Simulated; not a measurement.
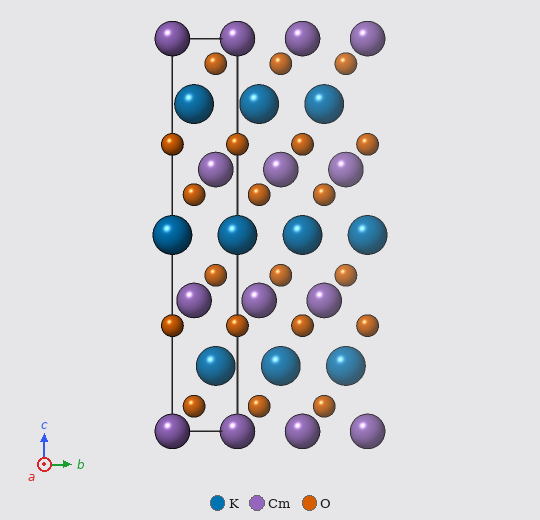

Projection along an edge of the hexagonal mesh, stacking direction c upwards. Every atom sits on one of the three columns of the mesh; call them A, B, C in the order in which they first turn up. The sequence starts with the first layer at or above the cell's origin.

System KCmO₂ (space group R-3m, No. 166); source of the atomic positions: the end point of a relaxation at fixed volume with the program, DFT PBE+U, scalar-relativistic, plane waves, PAW; the starting structure was generated, so it need not be a known form of this composition.

List the layers of one repeat.

Answer. Cm(A) – O(B) – K(C) – O(A) – Cm(B) – O(C) – K(A) – O(B) – Cm(C) – O(A) – K(B) – O(C) (twelve layers in 18.93 Å).

How are the O layers alone stacked?

Answer. O layers alone: BACBAC, the cubic type.

Which positions between or in the O layers do the other atoms fill?

Answer. K: three octahedral sites; Cm: three octahedral sites in each hexagonal cell.

What short polytype symbol fits?

Answer. Polytype symbol O3, Delmas's symbol (site of K and number of slabs in the repeat).

Heights of the layers:

```
layer  atoms (column)  height (Å)  to next (Å)
    1           Cm(A)        0.00         1.21
    2            O(B)        1.21         1.94
    3            K(C)        3.15         1.94
    4            O(A)        5.10         1.21
    5           Cm(B)        6.31         1.21
    6            O(C)        7.52         1.94
    7            K(A)        9.46         1.94
    8            O(B)       11.41         1.21
    9           Cm(C)       12.62         1.21
   10            O(A)       13.83         1.94
   11            K(B)       15.77         1.94
   12            O(C)       17.71         1.21
```

Time and hardware: the PBE+U fixed-volume relaxation behind this (4 atoms in its input) needed 13 s (wall time) on 2 threads of AMD EPYC 7R43 (Zen 3). Launch command: `dft run input.yaml --threads 2 --pin off --max-ram 3072MiB --backend cpu --events-out ev --progress --plain --runs-dir out`. The host was shared, so the time is rough. The program was a development build.
